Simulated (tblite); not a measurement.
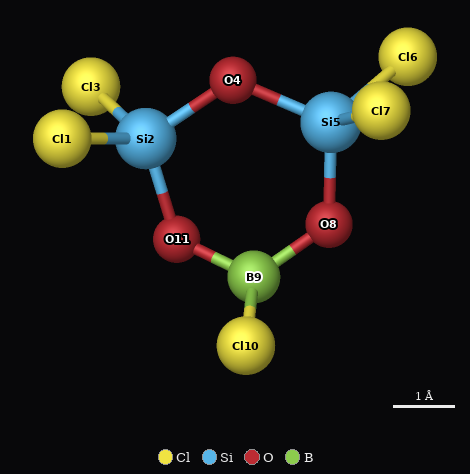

The input geometry (ball-and-stick view, seen at a tilt; atoms are numbered from 1 in the order of the input).

**BSi₂Cl₅O₃: geometry relaxation (part 1 of 2)**

- system: BSi₂Cl₅O₃, SMILES ClB1O[Si](Cl)(Cl)O[Si](Cl)(Cl)O1
- method: GFN2-xTB geometry optimisation, gas phase (tblite 0.8.0)

Input file:
```
{"job": {"kind": "relax", "xc": "GFN2-xTB", "basis": "xTB"}, "charge": 0, "multiplicity": 1}
Cl     2.131532    -0.993773     1.340938
Si     0.254251    -0.029170     1.136075
Cl    -0.863602    -0.262808     2.923906
O      0.483788     1.717990     0.832397
Si    -0.113757     2.508566    -0.630104
Cl    -1.464972     4.099247    -0.076455
Cl     1.541992     3.379459    -1.714911
O     -0.938633     1.370428    -1.663964
B     -0.753214    -0.136484    -1.588692
Cl     0.364408    -0.886968    -2.884621
O     -0.672266    -0.735187    -0.219489
```

The first line tells a small driver script what to run in tblite; the rest is the geometry in Å.

Machine: 1 CPU thread, shared host.

Launch command:
```bash
OMP_NUM_THREADS=1 python <driver script> task.json out
```

Output:
```
step      E/eV     max force
  0   -1089.26845    3.749
  1   -1090.17867    3.071
  2   -1091.76743    2.369
  3   -1092.11127    1.879
  4   -1092.19837    0.688
  5   -1092.23109    0.452
  6   -1092.26714    0.412
  7   -1092.28956    0.551
  8   -1092.32411    0.606
  9   -1092.36148    0.830
 10   -1092.41296    0.872
 11   -1092.45689    0.499
 12   -1092.47587    0.260
 13   -1092.48345    0.265
 14   -1092.49100    0.262
 15   -1092.50185    0.379
 16   -1092.51837    0.426
 17   -1092.53803    0.511
 18   -1092.55769    0.467
 19   -1092.57847    0.425
 20   -1092.59864    0.425
 21   -1092.61697    0.338
 22   -1092.63241    0.289
 23   -1092.64163    0.220
 24   -1092.64833    0.423
 25   -1092.65645    0.256
 26   -1092.66344    0.207
 27   -1092.66959    0.166
 28   -1092.67235    0.162
 29   -1092.67639    0.128
 30   -1092.67918    0.170
 31   -1092.68252    0.158
 32   -1092.68467    0.171
 33   -1092.68604    0.152
 34   -1092.68700    0.100
 35   -1092.68782    0.076
 36   -1092.68822    0.051
 37   -1092.68837    0.025
 38   -1092.68846    0.023
 39   -1092.68858    0.030
 40   -1092.68869    0.031
 41   -1092.68876    0.021
 42   -1092.68880    0.014
 43   -1092.68883    0.020
 44   -1092.68889    0.029
 45   -1092.68899    0.033
 46   -1092.68908    0.028
 47   -1092.68915    0.025
 48   -1092.68919    0.025
 49   -1092.68923    0.023
 50   -1092.68932    0.036
 51   -1092.68948    0.049
 52   -1092.68978    0.054
 53   -1092.69019    0.053
 54   -1092.69050    0.039
 55   -1092.69064    0.028
 56   -1092.69069    0.016
 57   -1092.69071    0.017
 58   -1092.69074    0.014
 59   -1092.69076    0.008
 60   -1092.69076    0.004
```

Trajectory as extended XYZ (Å, eV, eV/Å), 31 frames, from step=0 to step=60:
```
11
Properties=species:S:1:pos:R:3:forces:R:3 step=0 energy=-1089.26845
Cl    2.1315   -0.9938    1.3409   -1.7750   0.9870  -0.3720
Si    0.2543   -0.0292    1.1361   -0.5450   0.3790  -0.4910
Cl   -0.8636   -0.2628    2.9239    0.9710   0.2850  -1.8360
O     0.4838    1.7180    0.8324   -1.4180  -1.8230  -2.1020
Si   -0.1138    2.5086   -0.6301   -0.1780  -0.1730   0.0460
Cl   -1.4650    4.0992   -0.0765    1.3190  -1.7800  -0.5270
Cl    1.5420    3.3795   -1.7149   -1.6240  -1.0240   1.1150
O    -0.9386    1.3704   -1.6640    1.6030  -2.0610   1.7670
B    -0.7532   -0.1365   -1.5887    2.2650   1.8540   2.3430
Cl    0.3644   -0.8870   -2.8846   -1.7940   0.7470   1.3800
O    -0.6723   -0.7352   -0.2195    1.1760   2.6110  -1.3230
11
Properties=species:S:1:pos:R:3:forces:R:3 step=2 energy=-1091.76743
Cl    2.0273   -0.9352    1.3177   -0.9410   0.5980  -0.3460
Si    0.2237   -0.0074    1.1012   -0.1920   0.0280  -0.6430
Cl   -0.8095   -0.2455    2.8164    0.2330   0.2100  -0.9290
O     0.4047    1.6170    0.7165   -0.4290  -0.3220  -0.6600
Si   -0.1236    2.4928   -0.6302   -0.0430  -0.5680  -0.1040
Cl   -1.3887    3.9931   -0.1070    0.5180  -1.0570  -0.2040
Cl    1.4463    3.3179   -1.6489   -0.8210  -0.6840   0.6100
O    -0.8467    1.2731   -1.5645    0.4440   2.0560   0.3540
B    -0.6263   -0.0339   -1.4671    1.2490  -0.1690  -0.7850
Cl    0.2633   -0.8449   -2.8071   -0.8390   0.2600   0.5120
O    -0.6008   -0.5956   -0.2721    0.8190  -0.3530   2.1950
11
Properties=species:S:1:pos:R:3:forces:R:3 step=4 energy=-1092.19837
Cl    1.9691   -0.8986    1.2983    0.0120   0.1860  -0.2360
Si    0.2127    0.0017    1.0765    0.2360   0.3320   0.2350
Cl   -0.7900   -0.2329    2.7569   -0.2780   0.1520  -0.1330
O     0.3717    1.5848    0.6654    0.2510   0.3000   0.3410
Si   -0.1252    2.4704   -0.6284    0.2050   0.0580   0.3450
Cl   -1.3540    3.9289   -0.1204   -0.1840  -0.2820   0.1160
Cl    1.3960    3.2776   -1.6114    0.1160  -0.2310   0.0700
O    -0.8108    1.3126   -1.5335   -0.1610  -0.1200  -0.6450
B    -0.5453   -0.0131   -1.4546    0.2980   0.2440   0.1540
Cl    0.2038   -0.8248   -2.7681   -0.4020  -0.0190   0.0390
O    -0.5585   -0.5753   -0.2256   -0.0930  -0.6180  -0.2870
11
Properties=species:S:1:pos:R:3:forces:R:3 step=6 energy=-1092.26714
Cl    1.9644   -0.8824    1.2807    0.2240   0.0990  -0.1700
Si    0.2201    0.0184    1.0798   -0.1650  -0.0150  -0.1240
Cl   -0.8063   -0.2212    2.7414   -0.2870   0.1520  -0.0610
O     0.3835    1.5999    0.6808    0.1690   0.1100   0.2770
Si   -0.1168    2.4651   -0.6132   -0.0920  -0.0960  -0.1170
Cl   -1.3625    3.9030   -0.1140   -0.2560  -0.1600   0.1570
Cl    1.3982    3.2577   -1.6024    0.2430  -0.1410   0.0130
O    -0.8119    1.3235   -1.5628    0.2590  -0.2120   0.1250
B    -0.5182   -0.0012   -1.4469   -0.1180   0.1110   0.2330
Cl    0.1718   -0.8249   -2.7630   -0.2220  -0.1300  -0.1600
O    -0.5527   -0.6067   -0.2252    0.2450   0.2830  -0.1730
11
Properties=species:S:1:pos:R:3:forces:R:3 step=8 energy=-1092.32411
Cl    1.9732   -0.8556    1.2484    0.1700   0.1020  -0.0890
Si    0.2177    0.0347    1.0763   -0.0080  -0.0910   0.0530
Cl   -0.8447   -0.1966    2.7172   -0.2250   0.1230  -0.0760
O     0.4056    1.6232    0.7130   -0.0800  -0.0400  -0.0630
Si   -0.1130    2.4533   -0.6040    0.0170   0.0740  -0.0490
Cl   -1.3897    3.8603   -0.0959   -0.2140  -0.1340   0.1230
Cl    1.4166    3.2240   -1.5899    0.1970  -0.0860   0.0400
O    -0.7925    1.3248   -1.5807    0.2910   0.0140   0.5070
B    -0.4953    0.0147   -1.4284   -0.2500  -0.3290  -0.3630
Cl    0.1185   -0.8344   -2.7686   -0.1310  -0.1720  -0.2310
O    -0.5267   -0.6172   -0.2323    0.2340   0.5390   0.1490
11
Properties=species:S:1:pos:R:3:forces:R:3 step=10 energy=-1092.41296
Cl    2.0028   -0.8005    1.1861    0.0190   0.1120   0.0900
Si    0.2194    0.0605    1.0815    0.3710   0.1100   0.3690
Cl   -0.9303   -0.1439    2.6693   -0.0620   0.0510  -0.1230
O     0.4362    1.6596    0.7628   -0.3190  -0.1850  -0.3770
Si   -0.1004    2.4446   -0.5857    0.2730   0.3540   0.2940
Cl   -1.4548    3.7754   -0.0544   -0.0400  -0.1370   0.0080
Cl    1.4655    3.1596   -1.5646    0.0550   0.0310   0.1150
O    -0.7387    1.3220   -1.5752    0.0370   0.1930   0.2950
B    -0.4772    0.0160   -1.4277   -0.1860  -0.4830  -0.7020
Cl    0.0146   -0.8661   -2.7985   -0.1230  -0.1900  -0.2350
O    -0.4674   -0.5960   -0.2385   -0.0260   0.1430   0.2660
11
Properties=species:S:1:pos:R:3:forces:R:3 step=12 energy=-1092.47587
Cl    2.0318   -0.7509    1.1427    0.0480   0.0680   0.2460
Si    0.2371    0.0852    1.1020    0.2090   0.0080   0.0940
Cl   -1.0031   -0.0985    2.6247    0.0760  -0.0030  -0.1130
O     0.4455    1.6791    0.7866   -0.1540  -0.0710  -0.1300
Si   -0.0786    2.4557   -0.5591    0.1200   0.1580   0.0740
Cl   -1.5105    3.7006   -0.0200    0.0660  -0.0580  -0.0540
Cl    1.5109    3.1116   -1.5384    0.0270   0.1710   0.1350
O    -0.6907    1.3222   -1.5546   -0.0510   0.0480  -0.0900
B    -0.4768   -0.0029   -1.4546   -0.0490  -0.0060  -0.0390
Cl   -0.0763   -0.9035   -2.8375   -0.1830  -0.1270  -0.1210
O    -0.4198   -0.5673   -0.2367   -0.1100  -0.1860  -0.0030
11
Properties=species:S:1:pos:R:3:forces:R:3 step=14 energy=-1092.49100
Cl    2.0383   -0.7457    1.1588    0.1360   0.0300   0.2220
Si    0.2492    0.0838    1.1068   -0.0750  -0.1110  -0.2030
Cl   -1.0008   -0.0975    2.6172    0.0430  -0.0150  -0.0360
O     0.4346    1.6732    0.7776    0.0230   0.0060   0.0710
Si   -0.0713    2.4660   -0.5565   -0.0530  -0.1070  -0.1720
Cl   -1.5093    3.6964   -0.0220   -0.0070   0.0330  -0.0230
Cl    1.5158    3.1230   -1.5292    0.0830   0.1850   0.0980
O    -0.6895    1.3248   -1.5529    0.0530  -0.0400  -0.0720
B    -0.4844   -0.0075   -1.4611   -0.0020   0.1070   0.1770
Cl   -0.0898   -0.9142   -2.8487   -0.2220  -0.0370   0.0020
O    -0.4233   -0.5709   -0.2350    0.0210  -0.0510  -0.0650
11
Properties=species:S:1:pos:R:3:forces:R:3 step=16 energy=-1092.51837
Cl    2.0658   -0.7235    1.2066    0.1110   0.0160   0.1370
Si    0.2693    0.0758    1.0993   -0.2850  -0.1300  -0.2890
Cl   -1.0014   -0.0907    2.5903   -0.0020  -0.0590   0.0700
O     0.4175    1.6662    0.7698    0.1950   0.0520   0.1280
Si   -0.0581    2.4756   -0.5619   -0.1860  -0.2810  -0.2100
Cl   -1.5138    3.6784   -0.0244   -0.0540   0.1140  -0.0200
Cl    1.5380    3.1561   -1.4953    0.0840   0.1550   0.0580
O    -0.6766    1.3283   -1.5601    0.1750  -0.1470  -0.0280
B    -0.4928   -0.0076   -1.4608    0.0210  -0.0400   0.0180
Cl   -0.1569   -0.9413   -2.8706   -0.2620   0.1650   0.2730
O    -0.4216   -0.5859   -0.2379    0.2040   0.1550  -0.1380
11
Properties=species:S:1:pos:R:3:forces:R:3 step=18 energy=-1092.55769
Cl    2.1140   -0.6732    1.2796   -0.1460   0.0540   0.0120
Si    0.2886    0.0643    1.0754   -0.0970   0.0360   0.0570
Cl   -1.0161   -0.0748    2.5394   -0.0380  -0.1410   0.1550
O     0.4069    1.6629    0.7691    0.2660   0.0240  -0.0040
Si   -0.0435    2.4735   -0.5737   -0.0820  -0.1300   0.0280
Cl   -1.5320    3.6368   -0.0247   -0.0130   0.1160  -0.0820
Cl    1.5816    3.2048   -1.4289   -0.0880   0.0530   0.0680
O    -0.6354    1.3248   -1.5775    0.1710  -0.1300  -0.0900
B    -0.4948   -0.0100   -1.4625   -0.0360  -0.2430  -0.3400
Cl   -0.3056   -0.9764   -2.8877   -0.2030   0.2410   0.3460
O    -0.3942   -0.6014   -0.2534    0.2650   0.1190  -0.1500
11
Properties=species:S:1:pos:R:3:forces:R:3 step=20 energy=-1092.59864
Cl    2.1439   -0.6123    1.3302   -0.2570   0.0130  -0.0230
Si    0.2978    0.0648    1.0591    0.1250   0.1680   0.3700
Cl   -1.0460   -0.0619    2.4938   -0.0170  -0.1870   0.1190
O     0.4240    1.6676    0.7757    0.1550  -0.0220  -0.1220
Si   -0.0343    2.4584   -0.5775    0.0880   0.1550   0.1960
Cl   -1.5573    3.5886   -0.0256    0.0740   0.0430  -0.1560
Cl    1.6159    3.2355   -1.3582   -0.2300   0.0050   0.0520
O    -0.5749    1.3131   -1.6021    0.0700   0.0310  -0.1470
B    -0.4871   -0.0229   -1.4817   -0.0660  -0.0900  -0.1940
Cl   -0.4761   -0.9935   -2.8795   -0.1240  -0.0300  -0.0560
O    -0.3363   -0.6059   -0.2792    0.1820  -0.0840  -0.0400
11
Properties=species:S:1:pos:R:3:forces:R:3 step=22 energy=-1092.63241
Cl    2.1595   -0.5402    1.3982   -0.0950  -0.1270   0.0090
Si    0.3125    0.0720    1.0574    0.0720   0.0160   0.1290
Cl   -1.0753   -0.0646    2.4468   -0.0600  -0.1970   0.1170
O     0.4525    1.6675    0.7707    0.0320   0.0180  -0.0020
Si   -0.0203    2.4470   -0.5758    0.1190   0.1150  -0.0280
Cl   -1.5760    3.5364   -0.0433   -0.0040   0.0610  -0.1480
Cl    1.6356    3.2800   -1.2671   -0.1470   0.0680  -0.0750
O    -0.4954    1.3023   -1.6407    0.0340   0.0880   0.0040
B    -0.4779   -0.0392   -1.5099    0.0200   0.1120   0.1500
Cl   -0.6941   -1.0142   -2.8696   -0.1040  -0.1540  -0.2210
O    -0.2516   -0.6157   -0.3116    0.1340   0.0000   0.0630
11
Properties=species:S:1:pos:R:3:forces:R:3 step=24 energy=-1092.64833
Cl    2.1449   -0.5345    1.4686    0.1250  -0.1930   0.0060
Si    0.3184    0.0638    1.0609   -0.0390  -0.0030  -0.1260
Cl   -1.0569   -0.1109    2.4559   -0.1300  -0.1310   0.0780
O     0.4658    1.6532    0.7469   -0.0610   0.0550   0.0950
Si   -0.0142    2.4462   -0.5894    0.0590  -0.0840  -0.0590
Cl   -1.5571    3.5557   -0.0871   -0.1640   0.0710  -0.0650
Cl    1.6110    3.3442   -1.2315    0.1080   0.1270  -0.1970
O    -0.4660    1.2980   -1.6663    0.0210   0.1310   0.1540
B    -0.4801   -0.0439   -1.5186    0.1320   0.1600   0.2630
Cl   -0.7844   -1.0153   -2.8557   -0.1320  -0.2400  -0.3220
O    -0.2118   -0.6252   -0.3285    0.0800   0.1070   0.1730
11
Properties=species:S:1:pos:R:3:forces:R:3 step=26 energy=-1092.66344
Cl    2.1458   -0.5503    1.4776    0.0520  -0.1400  -0.0140
Si    0.3217    0.0628    1.0663   -0.0940   0.0380   0.0190
Cl   -1.0592   -0.1296    2.4672    0.0150  -0.0840  -0.0720
O     0.4645    1.6540    0.7474   -0.0510   0.0490   0.0900
Si   -0.0075    2.4516   -0.5922   -0.0680  -0.0040   0.0620
Cl   -1.5603    3.5676   -0.1001   -0.0210  -0.0290  -0.0890
Cl    1.6084    3.3610   -1.2424    0.0900   0.0880  -0.1650
O    -0.4655    1.3015   -1.6615    0.0030  -0.0160   0.0730
B    -0.4819   -0.0408   -1.5127    0.1040  -0.0040  -0.0010
Cl   -0.7904   -1.0256   -2.8701   -0.0470   0.0410   0.0720
O    -0.2059   -0.6211   -0.3242    0.0180   0.0620   0.0230
11
Properties=species:S:1:pos:R:3:forces:R:3 step=28 energy=-1092.67235
Cl    2.1326   -0.5917    1.4560   -0.0120  -0.0560  -0.0020
Si    0.3121    0.0677    1.0793    0.0270   0.0220   0.0470
Cl   -1.0545   -0.1548    2.4906    0.0410  -0.0250  -0.1110
O     0.4625    1.6597    0.7551   -0.0640   0.0530   0.0840
Si   -0.0106    2.4573   -0.5874    0.0080   0.0690   0.0590
Cl   -1.5576    3.5911   -0.1152    0.0060  -0.0520  -0.0560
Cl    1.5955    3.3608   -1.2876    0.0040   0.0110  -0.0660
O    -0.4823    1.3065   -1.6465    0.0100  -0.0100   0.0120
B    -0.4753   -0.0345   -1.5028    0.0480  -0.0600  -0.0920
Cl   -0.7400   -1.0209   -2.8746   -0.0390   0.0750   0.1380
O    -0.2129   -0.6099   -0.3119   -0.0280  -0.0270  -0.0140
```

The GFN2-xTB geometry optimisation behind this (11 atoms in its input) needed 4.4 s of wall time on one thread of Arm Neoverse V1. The machine was shared with other jobs, which can slow a run.
